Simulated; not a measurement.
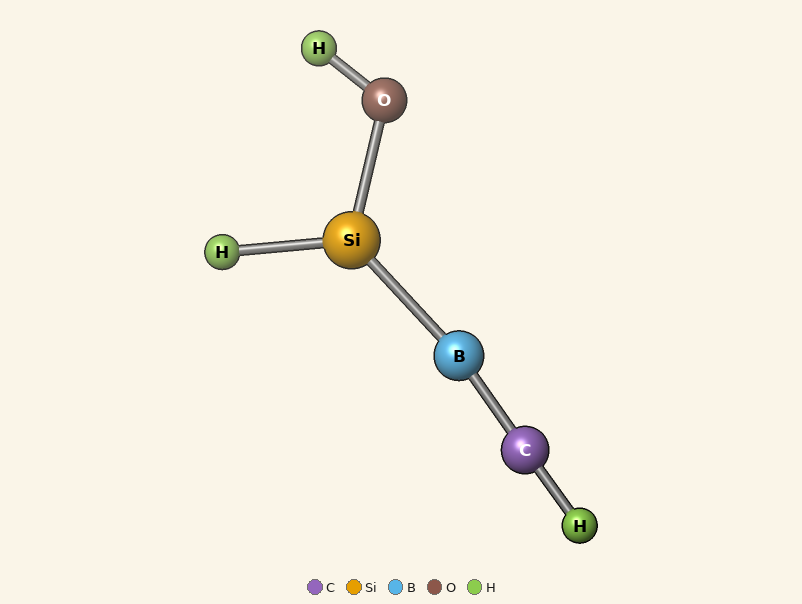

All atoms lie in one plane, which faces the viewer. The computed structure is the end point of a PBE-D4/def2-SVP optimisation. No frequency run is at hand to confirm it as a minimum.

Question: List the symmetry elements and name the point group.

Answer: It has 1 mirror plane, so the point group is Cs. The group has 2 operations. The geometry is achiral, and symmetry allows a dipole moment.

The calculation behind this (7 atoms in its input) took 4.3 s of wall time on 2 threads of AMD EPYC 9R45. The host was shared with other jobs. The program was a development build.
